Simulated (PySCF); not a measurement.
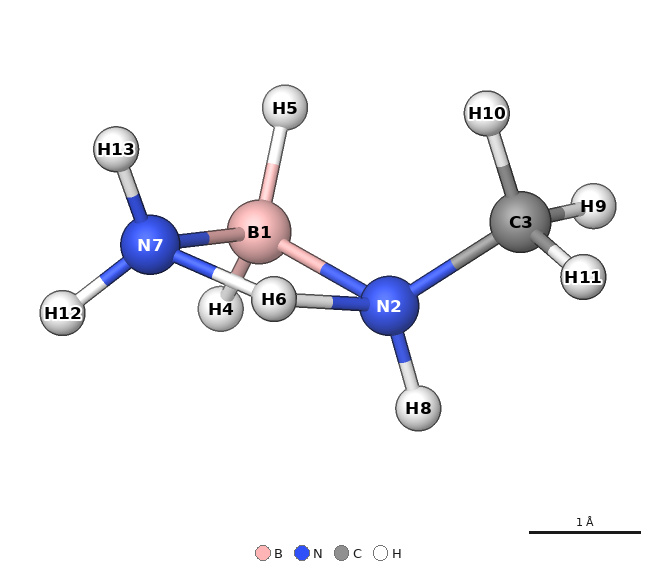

The picture comes from a calculation with PySCF.

Numbered structure. Geometry: start.

What are the angles B1–N2–C3, B1–N2–H8, B1–N7–H6, B1–N7–H12, B1–N7–H13, N2–B1–H4, N2–B1–H5, N2–B1–N7, N2–C3–H9, N2–H6–N7, C3–N2–H8, H4–B1–N7?

```tsv
angle	degrees
B1–N2–C3	120.7
B1–N2–H8	114.4
B1–N7–H6	73.2
B1–N7–H12	117.2
B1–N7–H13	117.0
N2–B1–H4	111.8
N2–B1–H5	112.1
N2–B1–N7	90.3
N2–C3–H9	112.2
N2–H6–N7	123.7
C3–N2–H8	109.7
H4–B1–N7	111.7
```

The PBE0-D4/def2-SVP run behind this (13 atoms in its input) took 2.6 min of wall time on 4 threads of Arm Neoverse V2. The host was shared with other jobs.
